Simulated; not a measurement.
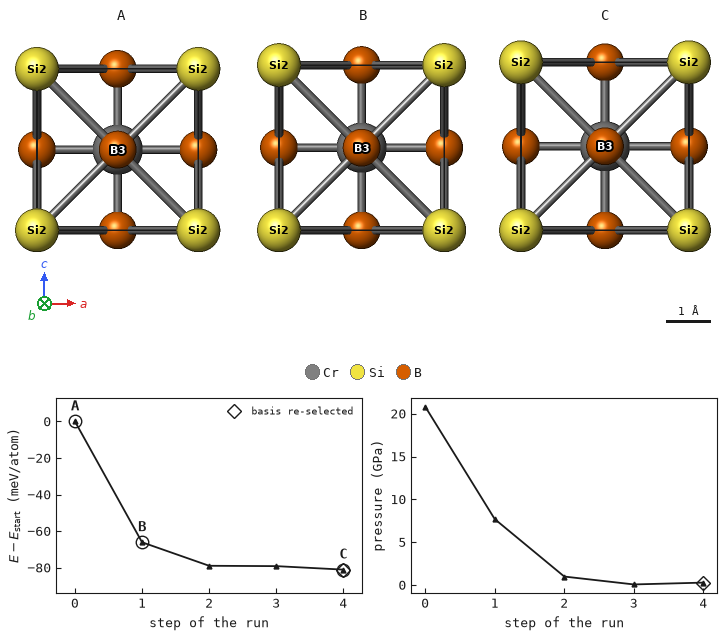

Frames of a relaxation of crystalline CrSiB3 (a generated structure, set up in Pm-3m) (coarse preliminary run), marked on the history of the run. Style: ball-and-stick. Shown: the cell of the calculation, along the b axis.

Computed with DFT PBE, scalar-relativistic, plane waves, PAW. (plane-wave cutoff 420 eV; k-point mesh 4 × 4 × 4; occupations gaussian; smearing width 0.1 eV; collinear spin; cell and atoms relaxed; force threshold 0.04 eV/Å; at most 70 steps)

Describe the path.

The atoms keep their places relative to the cell (all moves are under 0.005 Å). The volume changes by +12.8 %, with a = b = c 3.747 → 3.901 Å (+4.1 %). Some distances before and after: Cr–Si 3.245 → 3.378 Å, B–Si 2.650 → 2.758 Å, B–Cr 1.874 → 1.950 Å. The space group stays Pm-3m (No. 221). After 3 accepted moves (4 points after the start) the energy has fallen by 81.1 meV per atom. All forces vanish by symmetry, so only the cell relaxes. Pressure: 20.82 GPa at the start and 0.28 GPa at the end. At 1 point the geometry stayed and the basis and grid were re-selected for the new cell (energy shift of 1.9 meV per atom at most each time). The program noted that the starting moments weren't kept. Energy changes below include the shifts from bases selected anew. From step 0 to 1: volume +7.3 %, energy −66.1 meV per atom. From step 1 to 4: volume +5.1 %, energy −15.0 meV per atom.

Limits of the set-up: the k-point mesh may be coarse for a cell with partly filled bands.

Timing: the PBE cell relaxation behind this (5 atoms in its input) took 12 s (wall time) on one thread of Arm Neoverse V1, with a peak memory of 0.31 GiB. Command: `dft run input.yaml --threads 1 --pin off --max-ram 2560MiB --backend cpu --events-out ev --progress --plain --runs-dir out`. The host was shared, and the program was a development build.
